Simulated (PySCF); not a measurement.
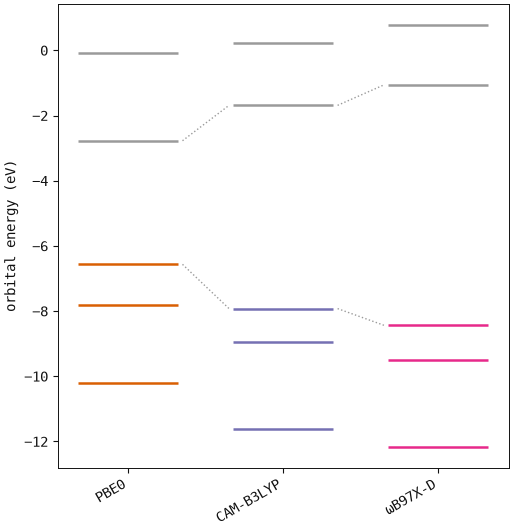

Frontier orbital energies of C₃H₄S (thioacrolein), SMILES C=CC=S at one geometry, aug-cc-pVTZ, PySCF, at a PBE0-D3(BJ)/def2-TZVP geometry (no frequency check). Empty levels are grey, levels within 0.1 eV stand side by side; all columns show the same few orbitals around the gap. Dotted lines join the HOMOs and the LUMOs.

Compare the HOMO-LUMO separations.

Answer. The separation grows from 3.79 eV (PBE0) to 7.38 eV (ωB97X-D).

```tsv
level	HOMO (eV)	LUMO (eV)	separation (eV)
PBE0	−6.57	−2.77	3.79
CAM-B3LYP	−7.92	−1.69	6.24
ωB97X-D	−8.44	−1.06	7.38
```

Limits of at least one run: empty levels above zero depend strongly on the basis; one conformer of a flexible molecule.

Run times: 3 timed runs behind this (inputs of 8 atoms) took 54 s to 3.4 min of wall time each, on one thread of Arm Neoverse N1. The hosts were shared with other jobs, which can slow a run.
